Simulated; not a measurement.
**Geometry relaxation of Y2HgSe4 (part 1 of 3)**

The run: geometry relaxation of Y2HgSe4 (P1, 7 atoms in the cell). Method and program: DFT, PBEsol, plane waves, PAW, no spin polarisation.

The structure was built on a prototype by a generator; it need not be a known phase. Figures and captions count atoms from 1; the log counts them from 0 in places.

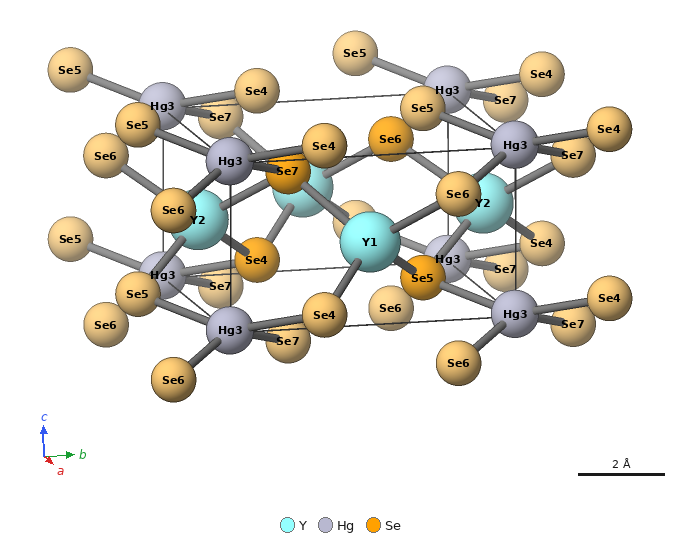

Fig. 1: The starting structure (ball-and-stick view of the cell of the calculation, seen slightly off an axis; neighbours outside the cell are drawn fainter; atoms are numbered from 1 in the order of the input). An atom can appear more than once, as a periodic image.

### Input
```yaml
crystal:
  lattice:
    - [6.7175268253, 0.0227940176, -0.0098368215]
    - [0.0227940176, 6.8247051122, 0.0410114967]
    - [-0.0057333062, 0.0239031958, 4.0212520827]
  atoms:
    - { symbol: "Y", position: [0.0024748627, 0.4896265319, 0.4908323859] }
    - { symbol: "Y", position: [0.5105179843, 0.0020748152, 0.5108361852] }
    - { symbol: Hg, position: [-0.0026200441, -0.0017894235, 0.0141769184] }
    - { symbol: Se, position: [0.2644184623, 0.267120814, 0.1659886449] }
    - { symbol: Se, position: [0.7381914686, 0.7371032329, 0.169897801] }
    - { symbol: Se, position: [0.2609197202, 0.7380226305, 0.8337050734] }
    - { symbol: Se, position: [0.728534468, 0.2662219276, 0.8397221291] }
kpoints:
  mp_grid: { grid: [4, 4, 4] }
hamiltonian:
  xc: pbesol
scf:
  occupations: { method: fermi_dirac, width: 0.05 }
relax:
  f_tol: 0.01
  cell: {}
  max_steps: 120
output:
  write_density: true
  write_potential: true
  elf: true
  volumetric_format: npy
```

Run on 4 threads of Arm Neoverse V1, 112 GiB of memory available, shared host.

Launched with:
```bash
dft run input.yaml --threads 4 --pin off --max-ram 4608MiB --backend cpu --events-out ev --progress --plain --runs-dir out
```

### Output
```
Engine: dft, aarch64-unknown-linux-gnu
Pseudopotentials: kind: paw
Pseudopotential: Y, paw, valence charge 11, recommended cutoff 420 eV (normal), Y.paw
Pseudopotential: Hg, paw, valence charge 20, recommended cutoff 420 eV (normal), Hg.paw
Pseudopotential: Se, paw, valence charge 16, recommended cutoff 420 eV (normal), Se.paw
Functional definition: PBEsol
  exchange = pbesol_x
  correlation = pbesol_c
Crystal: 7 atoms, lattice volume = 184.346 Å³
Basis set: ecut = 420 eV, 3607 PW (Γ), exchange–correlation on 90×96×54 points (8 copies of the dense FFT grid, shifted against one another)
Bands: 64, of which v1, the nominal top of the filled ones, is band 53 counted from 1 (52 counted from 0)
Symmetry: 1 space group operations
Space group: P1 (ITA 1), of the structure as read, at distance tolerance 5.7e-5 Å
k-points: 36 of 64 (time reversal used)
Non-local potential: Y, projectors of the file, l = 0: 3, l = 1: 2, l = 2: 2, l = 3: 1
Non-local potential: Hg, projectors of the file, l = 0: 3, l = 1: 2, l = 2: 2, l = 3: 1
Non-local potential: Se, projectors of the file, l = 0: 2, l = 1: 2, l = 2: 3, l = 3: 1
PAW form: soft (Blöchl's): semilocal exchange-correlation on the pseudo side does not see the compensation charge
PAW frozen core: Y, regenerated for the run's functional, and the local potential with it (the file was generated under x = pbe(κ = 0.804, μ = 0.2195149727645171), c = pbe(β = 0.06672455060314922))
PAW frozen core: Hg, regenerated for the run's functional, and the local potential with it (the file was generated under x = pbe(κ = 0.804, μ = 0.2195149727645171), c = pbe(β = 0.06672455060314922))
PAW frozen core: Se, regenerated for the run's functional, and the local potential with it (the file was generated under x = pbe(κ = 0.804, μ = 0.2195149727645171), c = pbe(β = 0.06672455060314922))
PAW one-centre angular grid: Y, 590 points (default); XC on 64 Gauss nodes
PAW one-centre angular grid: Hg, 590 points (default); XC on 64 Gauss nodes
PAW one-centre angular grid: Se, 590 points (default); XC on 64 Gauss nodes
Initial density: superposition of atomic densities (neutral atoms: chi_scale 0, normalization atom), corrected by the library's trained network
Initial wavefunctions: pseudopotential atomic-orbital guess
Functional: x = pbesol(κ = 0.804, μ = 0.12345679012345678), c = pbesol(β = 0.046)
SCF iter   1: F=—  HF=-42962.912978 eV  |F-HF|=—  |Δ(HF+E_count)|=         —  Δρ=2.60e-3  dr2=1.28e-2  ethr=1.77e-3  ⟨swp⟩=6.2  Hψ=7990  notcnv=0  defer=8
preconditioner: auto → Kerker (q_TF=auto, 2.488 Å⁻¹)  [metal: Δε(μ)=0.043 eV  Ē_g=8.496 eV  σ=0.050 eV  W_gap=0.21  n_scr=46 (ndim 8)  ℏωp=17.7 eV  f_vac=0.040  D(μ)=0.34/eV (n_scr^D=0)]
SCF iter   2: F=—  HF=-42962.913328 eV  |F-HF|=—  |Δ(HF+E_count)|=   3.50e-4  Δρ=1.60e-3  dr2=5.96e-3  ethr=1.21e-5  ⟨swp⟩=3.0  Hψ=4703  notcnv=0  defer=20
SCF iter   3: F=—  HF=-42962.912776 eV  |F-HF|=—  |Δ(HF+E_count)|=   5.52e-4  Δρ=4.72e-4  dr2=1.08e-3  ethr=5.62e-6  ⟨swp⟩=2.0  Hψ=2596  notcnv=0  defer=20
SCF iter   4: F=—  HF=-42962.912593 eV  |F-HF|=—  |Δ(HF+E_count)|=   1.83e-4  Δρ=2.36e-4  dr2=2.81e-4  ethr=1.02e-6  ⟨swp⟩=2.0  Hψ=3951  notcnv=0  defer=20
SCF iter   5: F=—  HF=-42962.912582 eV  |F-HF|=—  |Δ(HF+E_count)|=   1.11e-5  Δρ=8.90e-5  dr2=5.62e-5  ethr=2.65e-7  ⟨swp⟩=2.0  Hψ=2631  notcnv=0  defer=20
SCF iter   6: F=—  HF=-42962.912596 eV  |F-HF|=—  |Δ(HF+E_count)|=   1.41e-5  Δρ=3.94e-5  dr2=1.08e-5  ethr=5.30e-8  ⟨swp⟩=2.0  Hψ=2892  notcnv=0  defer=20
SCF iter   7: F=—  HF=-42962.912599 eV  |F-HF|=—  |Δ(HF+E_count)|=   2.43e-6  Δρ=1.53e-5  dr2=1.43e-6  ethr=1.02e-8  ⟨swp⟩=2.0  Hψ=3411  notcnv=0  defer=20
SCF iter   8: F=—  HF=-42962.912599 eV  |F-HF|=—  |Δ(HF+E_count)|=   1.81e-7  Δρ=8.44e-6  dr2=4.80e-7  ethr=1.35e-9  ⟨swp⟩=2.0  Hψ=3915  notcnv=0  defer=20
SCF iter   9: F=—  HF=-42962.912599 eV  |F-HF|=—  |Δ(HF+E_count)|=   1.01e-7  Δρ=4.22e-6  dr2=1.15e-7  ethr=4.53e-10  ⟨swp⟩=2.0  Hψ=3915  notcnv=0  defer=20
SCF iter  10: F=-42962.912599 eV  HF=-42962.912599 eV  |F-HF|=5.70e-9  |Δ(HF+E_count)|=  7.42e-10  Δρ=2.04e-6  dr2=1.46e-8  ethr=9.43e-11  ⟨swp⟩=7.9  Hψ=12782  notcnv=0
SCF 1 converged in 10 iterations: F = -42962.912599 eV  dr2 = 1.46e-8
  greatest PAW one-centre occupation: 1.000 electrons in one spin orbital (limit 2), on the Hg atom at site 2 (counted from 0), in its partial waves of l = 0
relax step   1: F+E_penalty+E_count = -42962.91259877 eV  Δ(F+E_penalty+E_count) = +0.000e0 eV  max|allowed force component| = 3.907e-1 eV/Å  Δτ_max = 0.0000 Å  P = +1.819 GPa  Ω = 184.346 Å³  (10 SCF iters, dr2 threshold 1.00e-7 eV, accepted)
Crystal: 7 atoms, lattice volume = 194.991 Å³
Basis set: ecut = 420 eV, 3829 PW (Γ), exchange–correlation on 90×96×54 points (8 copies of the dense FFT grid, shifted against one another)
Initial density: handed on by an earlier stage of this run
Initial wavefunctions: those handed on with the density
iter 1 solved again at ethr=1.91e-4 eV; its pass at ethr=3.10e-3 eV (dr2=2.02e-1 eV) is discarded
SCF iter   1: F=—  HF=-42962.977914 eV  |F-HF|=—  |Δ(HF+E_count)|=         —  Δρ=9.28e-3  dr2=2.05e-1  ethr=1.91e-4  ⟨swp⟩=1.5  Hψ=10396  notcnv=0
preconditioner: auto → Resta (q_TF=auto, 2.465 Å⁻¹)  ε∞=5.3  [insulator: Δε(μ)=0.140 eV  Ē_g=8.327 eV  σ=0.050 eV  W_gap=0.60  n_scr=46 (ndim 8)  ℏωp=17.2 eV  f_vac=0.050  D(μ)=0.21/eV (n_scr^D=0)  ε∞_Penn≈5.3]
SCF iter   2: F=—  HF=-42962.927317 eV  |F-HF|=—  |Δ(HF+E_count)|=   5.06e-2  Δρ=4.65e-3  dr2=4.97e-2  ethr=1.91e-4  ⟨swp⟩=3.0  Hψ=3162  notcnv=0
SCF iter   3: F=—  HF=-42962.914117 eV  |F-HF|=—  |Δ(HF+E_count)|=   1.32e-2  Δρ=8.67e-4  dr2=2.34e-3  ethr=4.69e-5  ⟨swp⟩=2.9  Hψ=4517  notcnv=0  defer=7
SCF iter   4: F=—  HF=-42962.913261 eV  |F-HF|=—  |Δ(HF+E_count)|=   8.56e-4  Δρ=4.33e-4  dr2=6.55e-4  ethr=2.21e-6  ⟨swp⟩=2.0  Hψ=4071  notcnv=0  defer=7
SCF iter   5: F=—  HF=-42962.913224 eV  |F-HF|=—  |Δ(HF+E_count)|=   3.72e-5  Δρ=1.34e-4  dr2=9.05e-5  ethr=6.18e-7  ⟨swp⟩=2.0  Hψ=2976  notcnv=0  defer=7
SCF iter   6: F=—  HF=-42962.913248 eV  |F-HF|=—  |Δ(HF+E_count)|=   2.47e-5  Δρ=5.76e-5  dr2=1.12e-5  ethr=8.54e-8  ⟨swp⟩=2.0  Hψ=3332  notcnv=0  defer=7
SCF iter   7: F=—  HF=-42962.913254 eV  |F-HF|=—  |Δ(HF+E_count)|=   5.77e-6  Δρ=1.80e-5  dr2=1.15e-6  ethr=1.06e-8  ⟨swp⟩=2.0  Hψ=4185  notcnv=0  defer=7
SCF iter   8: F=-42962.913255 eV  HF=-42962.913255 eV  |F-HF|=8.10e-9  |Δ(HF+E_count)|=   1.08e-6  Δρ=6.91e-6  dr2=1.70e-7  ethr=6.60e-10  ⟨swp⟩=9.7  Hψ=20754  notcnv=0
SCF 2 converged in 8 iterations: F = -42962.913255 eV  dr2 = 1.70e-7
relax step   2: F+E_penalty+E_count = -42962.91325523 eV  Δ(F+E_penalty+E_count) = -6.565e-4 eV  max|allowed force component| = 4.752e-1 eV/Å  Δτ_max = 0.1222 Å  P = -1.626 GPa  Ω = 194.991 Å³  energy of the carried Pulay correction = -9.738e-4 eV  (8 SCF iters, dr2 threshold 7.00e-7 eV, accepted)
Crystal: 7 atoms, lattice volume = 187.787 Å³
Basis set: ecut = 420 eV, 3681 PW (Γ), exchange–correlation on 90×96×54 points (8 copies of the dense FFT grid, shifted against one another)
iter 1 solved again at ethr=2.22e-4 eV; its pass at ethr=3.10e-3 eV (dr2=2.35e-1 eV) is discarded
SCF iter   1: F=—  HF=-42963.248451 eV  |F-HF|=—  |Δ(HF+E_count)|=         —  Δρ=1.21e-2  dr2=2.38e-1  ethr=2.22e-4  ⟨swp⟩=1.6  Hψ=10401  notcnv=0
preconditioner: auto → Kerker (q_TF=auto, 2.480 Å⁻¹)  [metal: Δε(μ)=0.085 eV  Ē_g=8.295 eV  σ=0.050 eV  W_gap=0.40  n_scr=46 (ndim 8)  ℏωp=17.6 eV  f_vac=0.039  D(μ)=0.28/eV (n_scr^D=0)]
SCF iter   2: F=—  HF=-42963.195492 eV  |F-HF|=—  |Δ(HF+E_count)|=   5.30e-2  Δρ=6.55e-3  dr2=7.75e-2  ethr=2.22e-4  ⟨swp⟩=2.8  Hψ=2773  notcnv=0
SCF iter   3: F=—  HF=-42963.173939 eV  |F-HF|=—  |Δ(HF+E_count)|=   2.16e-2  Δρ=1.11e-3  dr2=4.62e-3  ethr=7.31e-5  ⟨swp⟩=3.1  Hψ=4736  notcnv=0
SCF iter   4: F=—  HF=-42963.172552 eV  |F-HF|=—  |Δ(HF+E_count)|=   1.39e-3  Δρ=6.60e-4  dr2=1.82e-3  ethr=4.36e-6  ⟨swp⟩=2.0  Hψ=4066  notcnv=0
SCF iter   5: F=—  HF=-42963.172209 eV  |F-HF|=—  |Δ(HF+E_count)|=   3.42e-4  Δρ=2.40e-4  dr2=3.86e-4  ethr=1.72e-6  ⟨swp⟩=2.0  Hψ=3051  notcnv=0
SCF iter   6: F=—  HF=-42963.172222 eV  |F-HF|=—  |Δ(HF+E_count)|=   1.27e-5  Δρ=1.09e-4  dr2=7.86e-5  ethr=3.64e-7  ⟨swp⟩=2.0  Hψ=4069  notcnv=0
SCF iter   7: F=—  HF=-42963.172200 eV  |F-HF|=—  |Δ(HF+E_count)|=   2.26e-5  Δρ=6.08e-5  dr2=2.62e-5  ethr=7.41e-8  ⟨swp⟩=2.0  Hψ=4077  notcnv=0
SCF iter   8: F=—  HF=-42963.172205 eV  |F-HF|=—  |Δ(HF+E_count)|=   5.17e-6  Δρ=2.78e-5  dr2=5.07e-6  ethr=2.47e-8  ⟨swp⟩=2.0  Hψ=2732  notcnv=0
SCF iter   9: F=-42963.172206 eV  HF=-42963.172206 eV  |F-HF|=8.85e-8  |Δ(HF+E_count)|=   1.24e-6  Δρ=1.04e-5  dr2=6.52e-7  ethr=6.60e-10  ⟨swp⟩=7.1  Hψ=16809  notcnv=0
SCF 3 converged in 9 iterations: F = -42963.172206 eV  dr2 = 6.52e-7
relax step   3: F+E_penalty+E_count = -42963.17220583 eV  Δ(F+E_penalty+E_count) = -2.590e-1 eV  max|allowed force component| = 3.951e-1 eV/Å  Δτ_max = 0.2000 Å  P = -0.206 GPa  Ω = 187.787 Å³  energy of the carried Pulay correction = -3.209e-4 eV  (9 SCF iters, dr2 threshold 7.00e-7 eV, accepted)
Crystal: 7 atoms, lattice volume = 189.486 Å³
Basis set: ecut = 420 eV, 3713 PW (Γ), exchange–correlation on 90×96×54 points (8 copies of the dense FFT grid, shifted against one another)
iter 1 solved again at ethr=2.88e-4 eV; its pass at ethr=3.10e-3 eV (dr2=3.05e-1 eV) is discarded
SCF iter   1: F=—  HF=-42963.688092 eV  |F-HF|=—  |Δ(HF+E_count)|=         —  Δρ=1.49e-2  dr2=3.07e-1  ethr=2.88e-4  ⟨swp⟩=1.6  Hψ=10731  notcnv=0
preconditioner: auto → Resta (q_TF=auto, 2.477 Å⁻¹)  ε∞=5.3  [insulator: Δε(μ)=0.299 eV  Ē_g=8.415 eV  σ=0.050 eV  W_gap=0.90  n_scr=46 (ndim 8)  ℏωp=17.5 eV  f_vac=0.044  D(μ)=0.06/eV (n_scr^D=0)  ε∞_Penn≈5.3]
SCF iter   2: F=—  HF=-42963.606607 eV  |F-HF|=—  |Δ(HF+E_count)|=   8.15e-2  Δρ=7.41e-3  dr2=7.35e-2  ethr=2.88e-4  ⟨swp⟩=3.0  Hψ=3458  notcnv=0
SCF iter   3: F=—  HF=-42963.589081 eV  |F-HF|=—  |Δ(HF+E_count)|=   1.75e-2  Δρ=1.07e-3  dr2=2.21e-3  ethr=6.94e-5  ⟨swp⟩=3.1  Hψ=4562  notcnv=0
SCF iter   4: F=—  HF=-42963.589604 eV  |F-HF|=—  |Δ(HF+E_count)|=   5.23e-4  Δρ=2.58e-4  dr2=2.08e-4  ethr=2.09e-6  ⟨swp⟩=2.0  Hψ=4068  notcnv=0
SCF iter   5: F=—  HF=-42963.589374 eV  |F-HF|=—  |Δ(HF+E_count)|=   2.30e-4  Δρ=1.06e-4  dr2=2.12e-5  ethr=1.96e-7  ⟨swp⟩=2.0  Hψ=4068  notcnv=0
SCF iter   6: F=—  HF=-42963.589390 eV  |F-HF|=—  |Δ(HF+E_count)|=   1.56e-5  Δρ=3.04e-5  dr2=2.19e-6  ethr=2.00e-8  ⟨swp⟩=3.0  Hψ=4010  notcnv=0
SCF iter   7: F=-42963.589391 eV  HF=-42963.589391 eV  |F-HF|=6.01e-8  |Δ(HF+E_count)|=   1.06e-6  Δρ=8.17e-6  dr2=2.14e-7  ethr=6.60e-10  ⟨swp⟩=9.7  Hψ=19833  notcnv=0
SCF 4 converged in 7 iterations: F = -42963.589391 eV  dr2 = 2.14e-7
relax step   4: F+E_penalty+E_count = -42963.58939109 eV  Δ(F+E_penalty+E_count) = -4.172e-1 eV  max|allowed force component| = 6.703e-1 eV/Å  Δτ_max = 0.2000 Å  P = -0.576 GPa  Ω = 189.486 Å³  energy of the carried Pulay correction = -4.771e-4 eV  (7 SCF iters, dr2 threshold 7.00e-7 eV, accepted)
Crystal: 7 atoms, lattice volume = 190.253 Å³
Basis set: ecut = 420 eV, 3727 PW (Γ), exchange–correlation on 90×96×54 points (8 copies of the dense FFT grid, shifted against one another)
iter 1 solved again at ethr=2.95e-4 eV; its pass at ethr=3.10e-3 eV (dr2=3.13e-1 eV) is discarded
SCF iter   1: F=—  HF=-42964.108801 eV  |F-HF|=—  |Δ(HF+E_count)|=         —  Δρ=1.41e-2  dr2=3.13e-1  ethr=2.95e-4  ⟨swp⟩=2.0  Hψ=10844  notcnv=0
preconditioner: auto → Resta (q_TF=auto, 2.475 Å⁻¹)  ε∞=5.2  [insulator: Δε(μ)=0.558 eV  Ē_g=8.499 eV  σ=0.050 eV  W_gap=0.99  n_scr=46 (ndim 8)  ℏωp=17.4 eV  f_vac=0.051  D(μ)=0.00/eV (n_scr^D=0)  ε∞_Penn≈5.2]
SCF iter   2: F=—  HF=-42964.020626 eV  |F-HF|=—  |Δ(HF+E_count)|=   8.82e-2  Δρ=6.75e-3  dr2=6.58e-2  ethr=2.95e-4  ⟨swp⟩=3.0  Hψ=3454  notcnv=0
SCF iter   3: F=—  HF=-42964.003049 eV  |F-HF|=—  |Δ(HF+E_count)|=   1.76e-2  Δρ=9.87e-4  dr2=1.52e-3  ethr=6.21e-5  ⟨swp⟩=3.0  Hψ=4507  notcnv=0
SCF iter   4: F=—  HF=-42964.003806 eV  |F-HF|=—  |Δ(HF+E_count)|=   7.58e-4  Δρ=2.98e-4  dr2=2.30e-4  ethr=1.44e-6  ⟨swp⟩=2.0  Hψ=4068  notcnv=0
SCF iter   5: F=—  HF=-42964.003566 eV  |F-HF|=—  |Δ(HF+E_count)|=   2.40e-4  Δρ=9.32e-5  dr2=1.92e-5  ethr=2.17e-7  ⟨swp⟩=2.0  Hψ=4068  notcnv=0
SCF iter   6: F=—  HF=-42964.003578 eV  |F-HF|=—  |Δ(HF+E_count)|=   1.18e-5  Δρ=3.18e-5  dr2=2.61e-6  ethr=1.81e-8  ⟨swp⟩=2.0  Hψ=3819  notcnv=0
SCF iter   7: F=-42964.003579 eV  HF=-42964.003579 eV  |F-HF|=1.65e-7  |Δ(HF+E_count)|=   1.19e-6  Δρ=8.32e-6  dr2=2.53e-7  ethr=6.60e-10  ⟨swp⟩=9.8  Hψ=19912  notcnv=0
SCF 5 converged in 7 iterations: F = -42964.003579 eV  dr2 = 2.53e-7
relax step   5: F+E_penalty+E_count = -42964.00357947 eV  Δ(F+E_penalty+E_count) = -4.142e-1 eV  max|allowed force component| = 6.603e-1 eV/Å  Δτ_max = 0.2000 Å  P = -0.489 GPa  Ω = 190.253 Å³  energy of the carried Pulay correction = -5.472e-4 eV  (7 SCF iters, dr2 threshold 7.00e-7 eV, accepted)
Crystal: 7 atoms, lattice volume = 189.246 Å³
Basis set: ecut = 420 eV, 3703 PW (Γ), exchange–correlation on 90×96×54 points (8 copies of the dense FFT grid, shifted against one another)
iter 1 solved again at ethr=2.84e-4 eV; its pass at ethr=3.10e-3 eV (dr2=3.01e-1 eV) is discarded
SCF iter   1: F=—  HF=-42964.417654 eV  |F-HF|=—  |Δ(HF+E_count)|=         —  Δρ=1.29e-2  dr2=3.02e-1  ethr=2.84e-4  ⟨swp⟩=2.2  Hψ=11036  notcnv=0
preconditioner: auto → Resta (q_TF=auto, 2.477 Å⁻¹)  ε∞=5.1  [insulator: Δε(μ)=0.817 eV  Ē_g=8.626 eV  σ=0.050 eV  W_gap=1.00  n_scr=46 (ndim 8)  ℏωp=17.5 eV  f_vac=0.056  D(μ)=0.00/eV (n_scr^D=0)  ε∞_Penn≈5.1]
SCF iter   2: F=—  HF=-42964.334532 eV  |F-HF|=—  |Δ(HF+E_count)|=   8.31e-2  Δρ=6.20e-3  dr2=6.61e-2  ethr=2.84e-4  ⟨swp⟩=3.1  Hψ=3444  notcnv=0
SCF iter   3: F=—  HF=-42964.315586 eV  |F-HF|=—  |Δ(HF+E_count)|=   1.89e-2  Δρ=8.84e-4  dr2=1.44e-3  ethr=6.23e-5  ⟨swp⟩=3.3  Hψ=4095  notcnv=0
SCF iter   4: F=—  HF=-42964.316077 eV  |F-HF|=—  |Δ(HF+E_count)|=   4.91e-4  Δρ=2.58e-4  dr2=1.89e-4  ethr=1.36e-6  ⟨swp⟩=2.0  Hψ=4068  notcnv=0
SCF iter   5: F=—  HF=-42964.315840 eV  |F-HF|=—  |Δ(HF+E_count)|=   2.37e-4  Δρ=1.00e-4  dr2=2.19e-5  ethr=1.78e-7  ⟨swp⟩=2.0  Hψ=4068  notcnv=0
SCF iter   6: F=—  HF=-42964.315849 eV  |F-HF|=—  |Δ(HF+E_count)|=   8.71e-6  Δρ=3.26e-5  dr2=2.64e-6  ethr=2.07e-8  ⟨swp⟩=2.0  Hψ=4032  notcnv=0
SCF iter   7: F=-42964.315849 eV  HF=-42964.315849 eV  |F-HF|=7.97e-8  |Δ(HF+E_count)|=   5.47e-7  Δρ=9.22e-6  dr2=3.22e-7  ethr=6.60e-10  ⟨swp⟩=9.2  Hψ=19998  notcnv=0
SCF 6 converged in 7 iterations: F = -42964.315849 eV  dr2 = 3.22e-7
```

Time and hardware: the PBEsol relaxation behind this (7 atoms in its input) took 2.4 min of wall time on 4 threads of Arm Neoverse V1. The machine was shared, and the program was a development build.
